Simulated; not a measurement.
**Run report: AlH$_{3}$BrCl, molecular dynamics (part 1 of 4)**

- system: AlH$_{3}$BrCl
- method: RKS PBE/def2-SVP

It belongs to a series of runs on one base structure; here: dynamics from the highest image of the converged band.

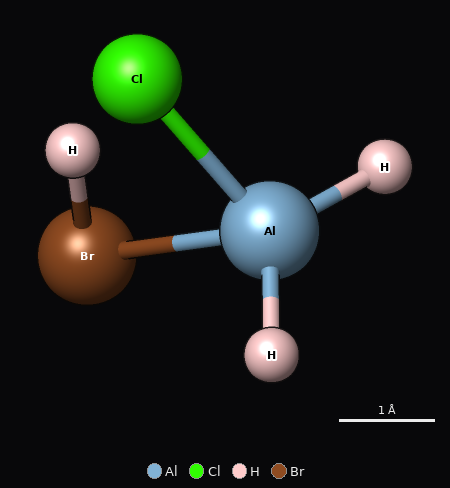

**Figure 1.** The starting structure (ball-and-stick view, seen at a tilt). Sticks mark near contacts. Bond lengths as drawn: Al–Br 2.56 Å, Al–Cl 2.30 Å, Al–H 1.59 Å and Br–H 1.64 Å.

### Input file
```yaml
crystal:
  periodic: [false, false, false]
  atoms:
    - { symbol: Al, position_ang: [0.012991, -0.224072, 0.052306] }
    - { symbol: Cl, position_ang: [0.007486, 0.192014, 2.314665] }
    - { symbol: H, position_ang: [1.429448, 0.107736, -0.58544] }
    - { symbol: H, position_ang: [-1.42531, 0.021886, -0.575619] }
    - { symbol: Br, position_ang: [0.092461, -2.656551, 0.840187] }
    - { symbol: H, position_ang: [0.060526, -1.468913, 1.970699] }
basis:
  gaussian: { orbitals: def2-SVP }
hamiltonian:
  xc: pbe
md:
  timestep: 0.5
  n_steps: 200
  ensemble: nve
  temperature: 300.0
  initial_velocities: maxwell_boltzmann
  seed: 6521
```

Run on 1 thread of Arm Neoverse V2, 24 GiB of memory available, shared host.

Launched with:
```bash
dft run input.yaml --threads 1 --pin off --max-ram 2048MiB --backend cpu --events-out ev --progress --plain --runs-dir out
```

### Output
```
Engine: dft, aarch64-unknown-linux-gnu
Functional definition: PBE
  parameter kappa = 0.804
  parameter beta = 0.06672455060314922
  exchange = pbe_x(kappa = kappa, mu = beta*pi^2/3)
  correlation = pbe_c(beta = beta)
907 factors; their error is unknown
mean field evaluation 1: about -89181.4245 eV, gradient 1.6e1 eV
mean field evaluation 2: about -89181.8523 eV, gradient 1.2e1 eV
mean field evaluation 4: about -89182.3145 eV, gradient 5.3e-1 eV
mean field evaluation 8: about -89182.2337 eV, gradient 8.7e-2 eV
mean field evaluation 16: about -89182.2337 eV, gradient 2.6e-5 eV
mean field -89182.23374416 eV, -3277.3866402089 hartree, gradient 2.6e-5 eV, S^2 0.000000; 0 other end points of the search recorded, 0 dependent functions left out
the calculation of the forces begins
reference -89182.23377937 eV, -3277.3866415027 hartree; 34, 34 occupied and 49, 49 virtual orbitals, 907 factors
md step     0: t =     0.00 fs  T =   300.0 K  F+E_penalty+E_count = -89182.23374416 eV  E_kin = 0.155112 eV  conserved = -89182.07863217 eV  (24 SCF iters)
these checks for a lower state are left out or cut short: starts, cluster_reference, orbital_swaps, neighbouring_geometries, increment
907 factors; their error is unknown
mean field -89182.23321435 eV, -3277.3866207384 hartree, gradient 1.5e-5 eV, S^2 0.000000; 0 other end points of the search recorded, 0 dependent functions left out
the calculation of the forces begins
reference -89182.23324955 eV, -3277.3866220321 hartree; 34, 34 occupied and 49, 49 virtual orbitals, 907 factors
md step     1: t =     0.50 fs  T =   299.0 K  F+E_penalty+E_count = -89182.23321435 eV  E_kin = 0.154584 eV  conserved = -89182.07863064 eV  (27 SCF iters)
[... from here on the SCF iterations and repeated set-up lines of each step are left out, up to the last step ...]
md step     2: t =     1.00 fs  T =   296.4 K  F+E_penalty+E_count = -89182.23188251 eV  E_kin = 0.153256 eV  conserved = -89182.07862644 eV  (27 SCF iters)
md step     3: t =     1.50 fs  T =   292.4 K  F+E_penalty+E_count = -89182.22981533 eV  E_kin = 0.151195 eV  conserved = -89182.07861994 eV  (27 SCF iters)
md step     4: t =     2.00 fs  T =   287.2 K  F+E_penalty+E_count = -89182.22711645 eV  E_kin = 0.148505 eV  conserved = -89182.07861184 eV  (27 SCF iters)
md step     5: t =     2.50 fs  T =   281.0 K  F+E_penalty+E_count = -89182.22391571 eV  E_kin = 0.145313 eV  conserved = -89182.07860293 eV  (27 SCF iters)
md step     6: t =     3.00 fs  T =   274.2 K  F+E_penalty+E_count = -89182.22035510 eV  E_kin = 0.141760 eV  conserved = -89182.07859463 eV  (27 SCF iters)
md step     7: t =     3.50 fs  T =   266.9 K  F+E_penalty+E_count = -89182.21657071 eV  E_kin = 0.137983 eV  conserved = -89182.07858745 eV  (27 SCF iters)
md step     8: t =     4.00 fs  T =   259.4 K  F+E_penalty+E_count = -89182.21267858 eV  E_kin = 0.134096 eV  conserved = -89182.07858248 eV  (27 SCF iters)
md step     9: t =     4.50 fs  T =   251.8 K  F+E_penalty+E_count = -89182.20876117 eV  E_kin = 0.130181 eV  conserved = -89182.07857998 eV  (27 SCF iters)
md step    10: t =     5.00 fs  T =   244.2 K  F+E_penalty+E_count = -89182.20486135 eV  E_kin = 0.126281 eV  conserved = -89182.07857996 eV  (27 SCF iters)
md step    11: t =     5.50 fs  T =   236.7 K  F+E_penalty+E_count = -89182.20098267 eV  E_kin = 0.122400 eV  conserved = -89182.07858238 eV  (27 SCF iters)
md step    12: t =     6.00 fs  T =   229.2 K  F+E_penalty+E_count = -89182.19709461 eV  E_kin = 0.118509 eV  conserved = -89182.07858583 eV  (27 SCF iters)
md step    13: t =     6.50 fs  T =   221.6 K  F+E_penalty+E_count = -89182.19314618 eV  E_kin = 0.114557 eV  conserved = -89182.07858957 eV  (27 SCF iters)
md step    14: t =     7.00 fs  T =   213.7 K  F+E_penalty+E_count = -89182.18907935 eV  E_kin = 0.110487 eV  conserved = -89182.07859278 eV  (27 SCF iters)
md step    15: t =     7.50 fs  T =   205.5 K  F+E_penalty+E_count = -89182.18484355 eV  E_kin = 0.106249 eV  conserved = -89182.07859465 eV  (27 SCF iters)
md step    16: t =     8.00 fs  T =   196.9 K  F+E_penalty+E_count = -89182.18040806 eV  E_kin = 0.101813 eV  conserved = -89182.07859472 eV  (27 SCF iters)
md step    17: t =     8.50 fs  T =   187.9 K  F+E_penalty+E_count = -89182.17577027 eV  E_kin = 0.097177 eV  conserved = -89182.07859287 eV  (25 SCF iters)
md step    18: t =     9.00 fs  T =   178.7 K  F+E_penalty+E_count = -89182.17095878 eV  E_kin = 0.092370 eV  conserved = -89182.07858903 eV  (27 SCF iters)
md step    19: t =     9.50 fs  T =   169.1 K  F+E_penalty+E_count = -89182.16603259 eV  E_kin = 0.087449 eV  conserved = -89182.07858359 eV  (27 SCF iters)
md step    20: t =    10.00 fs  T =   159.6 K  F+E_penalty+E_count = -89182.16107560 eV  E_kin = 0.082498 eV  conserved = -89182.07857717 eV  (27 SCF iters)
md step    21: t =    10.50 fs  T =   150.1 K  F+E_penalty+E_count = -89182.15618831 eV  E_kin = 0.077618 eV  conserved = -89182.07857031 eV  (27 SCF iters)
md step    22: t =    11.00 fs  T =   141.0 K  F+E_penalty+E_count = -89182.15147826 eV  E_kin = 0.072915 eV  conserved = -89182.07856363 eV  (27 SCF iters)
md step    23: t =    11.50 fs  T =   132.5 K  F+E_penalty+E_count = -89182.14704955 eV  E_kin = 0.068492 eV  conserved = -89182.07855721 eV  (27 SCF iters)
md step    24: t =    12.00 fs  T =   124.6 K  F+E_penalty+E_count = -89182.14299551 eV  E_kin = 0.064443 eV  conserved = -89182.07855261 eV  (27 SCF iters)
md step    25: t =    12.50 fs  T =   117.7 K  F+E_penalty+E_count = -89182.13938765 eV  E_kin = 0.060838 eV  conserved = -89182.07854965 eV  (27 SCF iters)
md step    26: t =    13.00 fs  T =   111.6 K  F+E_penalty+E_count = -89182.13627223 eV  E_kin = 0.057724 eV  conserved = -89182.07854854 eV  (27 SCF iters)
md step    27: t =    13.50 fs  T =   106.6 K  F+E_penalty+E_count = -89182.13366644 eV  E_kin = 0.055117 eV  conserved = -89182.07854942 eV  (27 SCF iters)
md step    28: t =    14.00 fs  T =   102.5 K  F+E_penalty+E_count = -89182.13155726 eV  E_kin = 0.053005 eV  conserved = -89182.07855194 eV  (27 SCF iters)
md step    29: t =    14.50 fs  T =    99.3 K  F+E_penalty+E_count = -89182.12990409 eV  E_kin = 0.051348 eV  conserved = -89182.07855598 eV  (27 SCF iters)
md step    30: t =    15.00 fs  T =    96.9 K  F+E_penalty+E_count = -89182.12864288 eV  E_kin = 0.050082 eV  conserved = -89182.07856113 eV  (27 SCF iters)
md step    31: t =    15.50 fs  T =    95.0 K  F+E_penalty+E_count = -89182.12769285 eV  E_kin = 0.049126 eV  conserved = -89182.07856654 eV  (28 SCF iters)
md step    32: t =    16.00 fs  T =    93.6 K  F+E_penalty+E_count = -89182.12696657 eV  E_kin = 0.048395 eV  conserved = -89182.07857200 eV  (28 SCF iters)
md step    33: t =    16.50 fs  T =    92.5 K  F+E_penalty+E_count = -89182.12637870 eV  E_kin = 0.047802 eV  conserved = -89182.07857661 eV  (28 SCF iters)
md step    34: t =    17.00 fs  T =    91.4 K  F+E_penalty+E_count = -89182.12585756 eV  E_kin = 0.047278 eV  conserved = -89182.07857983 eV  (28 SCF iters)
md step    35: t =    17.50 fs  T =    90.5 K  F+E_penalty+E_count = -89182.12535423 eV  E_kin = 0.046773 eV  conserved = -89182.07858112 eV  (28 SCF iters)
md step    36: t =    18.00 fs  T =    89.5 K  F+E_penalty+E_count = -89182.12484995 eV  E_kin = 0.046270 eV  conserved = -89182.07858037 eV  (25 SCF iters)
md step    37: t =    18.50 fs  T =    88.5 K  F+E_penalty+E_count = -89182.12435912 eV  E_kin = 0.045782 eV  conserved = -89182.07857750 eV  (28 SCF iters)
md step    38: t =    19.00 fs  T =    87.7 K  F+E_penalty+E_count = -89182.12392837 eV  E_kin = 0.045355 eV  conserved = -89182.07857299 eV  (28 SCF iters)
md step    39: t =    19.50 fs  T =    87.2 K  F+E_penalty+E_count = -89182.12362965 eV  E_kin = 0.045062 eV  conserved = -89182.07856755 eV  (28 SCF iters)
md step    40: t =    20.00 fs  T =    87.0 K  F+E_penalty+E_count = -89182.12354906 eV  E_kin = 0.044987 eV  conserved = -89182.07856199 eV  (28 SCF iters)
md step    41: t =    20.50 fs  T =    87.5 K  F+E_penalty+E_count = -89182.12377292 eV  E_kin = 0.045215 eV  conserved = -89182.07855759 eV  (28 SCF iters)
md step    42: t =    21.00 fs  T =    88.6 K  F+E_penalty+E_count = -89182.12437155 eV  E_kin = 0.045817 eV  conserved = -89182.07855490 eV  (28 SCF iters)
md step    43: t =    21.50 fs  T =    90.6 K  F+E_penalty+E_count = -89182.12538696 eV  E_kin = 0.046832 eV  conserved = -89182.07855460 eV  (28 SCF iters)
md step    44: t =    22.00 fs  T =    93.4 K  F+E_penalty+E_count = -89182.12682323 eV  E_kin = 0.048266 eV  conserved = -89182.07855688 eV  (22 SCF iters)
md step    45: t =    22.50 fs  T =    96.9 K  F+E_penalty+E_count = -89182.12864396 eV  E_kin = 0.050082 eV  conserved = -89182.07856147 eV  (22 SCF iters)
md step    46: t =    23.00 fs  T =   101.0 K  F+E_penalty+E_count = -89182.13077625 eV  E_kin = 0.052209 eV  conserved = -89182.07856768 eV  (22 SCF iters)
md step    47: t =    23.50 fs  T =   105.5 K  F+E_penalty+E_count = -89182.13312114 eV  E_kin = 0.054546 eV  conserved = -89182.07857478 eV  (22 SCF iters)
md step    48: t =    24.00 fs  T =   110.2 K  F+E_penalty+E_count = -89182.13556741 eV  E_kin = 0.056986 eV  conserved = -89182.07858150 eV  (22 SCF iters)
md step    49: t =    24.50 fs  T =   114.9 K  F+E_penalty+E_count = -89182.13800832 eV  E_kin = 0.059421 eV  conserved = -89182.07858701 eV  (28 SCF iters)
md step    50: t =    25.00 fs  T =   119.5 K  F+E_penalty+E_count = -89182.14035609 eV  E_kin = 0.061766 eV  conserved = -89182.07859057 eV  (28 SCF iters)
md step    51: t =    25.50 fs  T =   123.7 K  F+E_penalty+E_count = -89182.14255357 eV  E_kin = 0.063962 eV  conserved = -89182.07859176 eV  (28 SCF iters)
md step    52: t =    26.00 fs  T =   127.6 K  F+E_penalty+E_count = -89182.14458081 eV  E_kin = 0.065990 eV  conserved = -89182.07859053 eV  (22 SCF iters)
md step    53: t =    26.50 fs  T =   131.3 K  F+E_penalty+E_count = -89182.14645635 eV  E_kin = 0.067869 eV  conserved = -89182.07858712 eV  (22 SCF iters)
md step    54: t =    27.00 fs  T =   134.7 K  F+E_penalty+E_count = -89182.14823337 eV  E_kin = 0.069651 eV  conserved = -89182.07858202 eV  (22 SCF iters)
md step    55: t =    27.50 fs  T =   138.1 K  F+E_penalty+E_count = -89182.14999176 eV  E_kin = 0.071416 eV  conserved = -89182.07857585 eV  (22 SCF iters)
md step    56: t =    28.00 fs  T =   141.7 K  F+E_penalty+E_count = -89182.15182779 eV  E_kin = 0.073258 eV  conserved = -89182.07856950 eV  (25 SCF iters)
md step    57: t =    28.50 fs  T =   145.6 K  F+E_penalty+E_count = -89182.15384183 eV  E_kin = 0.075278 eV  conserved = -89182.07856362 eV  (22 SCF iters)
md step    58: t =    29.00 fs  T =   150.0 K  F+E_penalty+E_count = -89182.15612687 eV  E_kin = 0.077568 eV  conserved = -89182.07855888 eV  (21 SCF iters)
md step    59: t =    29.50 fs  T =   155.1 K  F+E_penalty+E_count = -89182.15875794 eV  E_kin = 0.080202 eV  conserved = -89182.07855580 eV  (21 SCF iters)
md step    60: t =    30.00 fs  T =   161.0 K  F+E_penalty+E_count = -89182.16178352 eV  E_kin = 0.083229 eV  conserved = -89182.07855463 eV  (22 SCF iters)
md step    61: t =    30.50 fs  T =   167.6 K  F+E_penalty+E_count = -89182.16522025 eV  E_kin = 0.086664 eV  conserved = -89182.07855581 eV  (22 SCF iters)
md step    62: t =    31.00 fs  T =   175.0 K  F+E_penalty+E_count = -89182.16904935 eV  E_kin = 0.090490 eV  conserved = -89182.07855898 eV  (22 SCF iters)
md step    63: t =    31.50 fs  T =   183.1 K  F+E_penalty+E_count = -89182.17321838 eV  E_kin = 0.094654 eV  conserved = -89182.07856413 eV  (28 SCF iters)
md step    64: t =    32.00 fs  T =   191.6 K  F+E_penalty+E_count = -89182.17764426 eV  E_kin = 0.099074 eV  conserved = -89182.07857062 eV  (28 SCF iters)
md step    65: t =    32.50 fs  T =   200.5 K  F+E_penalty+E_count = -89182.18222124 eV  E_kin = 0.103643 eV  conserved = -89182.07857802 eV  (28 SCF iters)
md step    66: t =    33.00 fs  T =   209.4 K  F+E_penalty+E_count = -89182.18683009 eV  E_kin = 0.108245 eV  conserved = -89182.07858551 eV  (28 SCF iters)
md step    67: t =    33.50 fs  T =   218.1 K  F+E_penalty+E_count = -89182.19135041 eV  E_kin = 0.112758 eV  conserved = -89182.07859231 eV  (28 SCF iters)
md step    68: t =    34.00 fs  T =   226.4 K  F+E_penalty+E_count = -89182.19567329 eV  E_kin = 0.117076 eV  conserved = -89182.07859766 eV  (28 SCF iters)
md step    69: t =    34.50 fs  T =   234.2 K  F+E_penalty+E_count = -89182.19971349 eV  E_kin = 0.121113 eV  conserved = -89182.07860068 eV  (28 SCF iters)
md step    70: t =    35.00 fs  T =   241.4 K  F+E_penalty+E_count = -89182.20342046 eV  E_kin = 0.124819 eV  conserved = -89182.07860130 eV  (28 SCF iters)
md step    71: t =    35.50 fs  T =   247.9 K  F+E_penalty+E_count = -89182.20678376 eV  E_kin = 0.128184 eV  conserved = -89182.07859927 eV  (28 SCF iters)
md step    72: t =    36.00 fs  T =   253.8 K  F+E_penalty+E_count = -89182.20983486 eV  E_kin = 0.131240 eV  conserved = -89182.07859475 eV  (28 SCF iters)
md step    73: t =    36.50 fs  T =   259.3 K  F+E_penalty+E_count = -89182.21264273 eV  E_kin = 0.134054 eV  conserved = -89182.07858869 eV  (28 SCF iters)
md step    74: t =    37.00 fs  T =   264.4 K  F+E_penalty+E_count = -89182.21530210 eV  E_kin = 0.136720 eV  conserved = -89182.07858182 eV  (28 SCF iters)
md step    75: t =    37.50 fs  T =   269.5 K  F+E_penalty+E_count = -89182.21791890 eV  E_kin = 0.139343 eV  conserved = -89182.07857556 eV  (28 SCF iters)
md step    76: t =    38.00 fs  T =   274.7 K  F+E_penalty+E_count = -89182.22059097 eV  E_kin = 0.142020 eV  conserved = -89182.07857086 eV  (25 SCF iters)
md step    77: t =    38.50 fs  T =   280.1 K  F+E_penalty+E_count = -89182.22339113 eV  E_kin = 0.144822 eV  conserved = -89182.07856880 eV  (28 SCF iters)
md step    78: t =    39.00 fs  T =   285.8 K  F+E_penalty+E_count = -89182.22635218 eV  E_kin = 0.147782 eV  conserved = -89182.07856983 eV  (28 SCF iters)
md step    79: t =    39.50 fs  T =   291.8 K  F+E_penalty+E_count = -89182.22945916 eV  E_kin = 0.150885 eV  conserved = -89182.07857395 eV  (28 SCF iters)
md step    80: t =    40.00 fs  T =   298.0 K  F+E_penalty+E_count = -89182.23264906 eV  E_kin = 0.154068 eV  conserved = -89182.07858069 eV  (28 SCF iters)
md step    81: t =    40.50 fs  T =   304.1 K  F+E_penalty+E_count = -89182.23581845 eV  E_kin = 0.157229 eV  conserved = -89182.07858919 eV  (28 SCF iters)
md step    82: t =    41.00 fs  T =   309.9 K  F+E_penalty+E_count = -89182.23883734 eV  E_kin = 0.160239 eV  conserved = -89182.07859819 eV  (28 SCF iters)
md step    83: t =    41.50 fs  T =   315.2 K  F+E_penalty+E_count = -89182.24156743 eV  E_kin = 0.162961 eV  conserved = -89182.07860654 eV  (28 SCF iters)
md step    84: t =    42.00 fs  T =   319.6 K  F+E_penalty+E_count = -89182.24388069 eV  E_kin = 0.165268 eV  conserved = -89182.07861318 eV  (27 SCF iters)
md step    85: t =    42.50 fs  T =   323.1 K  F+E_penalty+E_count = -89182.24567592 eV  E_kin = 0.167059 eV  conserved = -89182.07861736 eV  (27 SCF iters)
md step    86: t =    43.00 fs  T =   325.5 K  F+E_penalty+E_count = -89182.24689074 eV  E_kin = 0.168272 eV  conserved = -89182.07861874 eV  (27 SCF iters)
md step    87: t =    43.50 fs  T =   326.6 K  F+E_penalty+E_count = -89182.24750780 eV  E_kin = 0.168891 eV  conserved = -89182.07861719 eV  (27 SCF iters)
md step    88: t =    44.00 fs  T =   326.7 K  F+E_penalty+E_count = -89182.24755520 eV  E_kin = 0.168942 eV  conserved = -89182.07861310 eV  (27 SCF iters)
md step    89: t =    44.50 fs  T =   325.9 K  F+E_penalty+E_count = -89182.24710130 eV  E_kin = 0.168494 eV  conserved = -89182.07860701 eV  (27 SCF iters)
md step    90: t =    45.00 fs  T =   324.2 K  F+E_penalty+E_count = -89182.24624561 eV  E_kin = 0.167646 eV  conserved = -89182.07859976 eV  (28 SCF iters)
md step    91: t =    45.50 fs  T =   322.1 K  F+E_penalty+E_count = -89182.24510673 eV  E_kin = 0.166515 eV  conserved = -89182.07859209 eV  (28 SCF iters)
md step    92: t =    46.00 fs  T =   319.6 K  F+E_penalty+E_count = -89182.24380963 eV  E_kin = 0.165225 eV  conserved = -89182.07858475 eV  (28 SCF iters)
md step    93: t =    46.50 fs  T =   317.0 K  F+E_penalty+E_count = -89182.24247314 eV  E_kin = 0.163895 eV  conserved = -89182.07857855 eV  (28 SCF iters)
md step    94: t =    47.00 fs  T =   314.5 K  F+E_penalty+E_count = -89182.24119822 eV  E_kin = 0.162624 eV  conserved = -89182.07857390 eV  (28 SCF iters)
md step    95: t =    47.50 fs  T =   312.3 K  F+E_penalty+E_count = -89182.24005940 eV  E_kin = 0.161488 eV  conserved = -89182.07857127 eV  (25 SCF iters)
md step    96: t =    48.00 fs  T =   310.5 K  F+E_penalty+E_count = -89182.23909818 eV  E_kin = 0.160527 eV  conserved = -89182.07857090 eV  (28 SCF iters)
md step    97: t =    48.50 fs  T =   309.0 K  F+E_penalty+E_count = -89182.23831974 eV  E_kin = 0.159747 eV  conserved = -89182.07857270 eV  (28 SCF iters)
md step    98: t =    49.00 fs  T =   307.7 K  F+E_penalty+E_count = -89182.23769339 eV  E_kin = 0.159117 eV  conserved = -89182.07857650 eV  (28 SCF iters)
md step    99: t =    49.50 fs  T =   306.7 K  F+E_penalty+E_count = -89182.23715591 eV  E_kin = 0.158574 eV  conserved = -89182.07858188 eV  (28 SCF iters)
md step   100: t =    50.00 fs  T =   305.6 K  F+E_penalty+E_count = -89182.23661852 eV  E_kin = 0.158030 eV  conserved = -89182.07858825 eV  (28 SCF iters)
md step   101: t =    50.50 fs  T =   304.4 K  F+E_penalty+E_count = -89182.23597643 eV  E_kin = 0.157382 eV  conserved = -89182.07859479 eV  (28 SCF iters)
md step   102: t =    51.00 fs  T =   302.7 K  F+E_penalty+E_count = -89182.23512115 eV  E_kin = 0.156520 eV  conserved = -89182.07860086 eV  (28 SCF iters)
md step   103: t =    51.50 fs  T =   300.5 K  F+E_penalty+E_count = -89182.23395316 eV  E_kin = 0.155348 eV  conserved = -89182.07860555 eV  (28 SCF iters)
md step   104: t =    52.00 fs  T =   297.4 K  F+E_penalty+E_count = -89182.23239527 eV  E_kin = 0.153787 eV  conserved = -89182.07860821 eV  (28 SCF iters)
md step   105: t =    52.50 fs  T =   293.6 K  F+E_penalty+E_count = -89182.23040368 eV  E_kin = 0.151795 eV  conserved = -89182.07860823 eV  (28 SCF iters)
md step   106: t =    53.00 fs  T =   288.9 K  F+E_penalty+E_count = -89182.22797612 eV  E_kin = 0.149371 eV  conserved = -89182.07860551 eV  (28 SCF iters)
md step   107: t =    53.50 fs  T =   283.4 K  F+E_penalty+E_count = -89182.22515452 eV  E_kin = 0.146554 eV  conserved = -89182.07860017 eV  (28 SCF iters)
```

The PBE/def2-SVP dynamics run behind this (6 atoms in its input) needed 6.1 min of wall time on one thread of Arm Neoverse V2. The machine was shared, and the program was a development build.
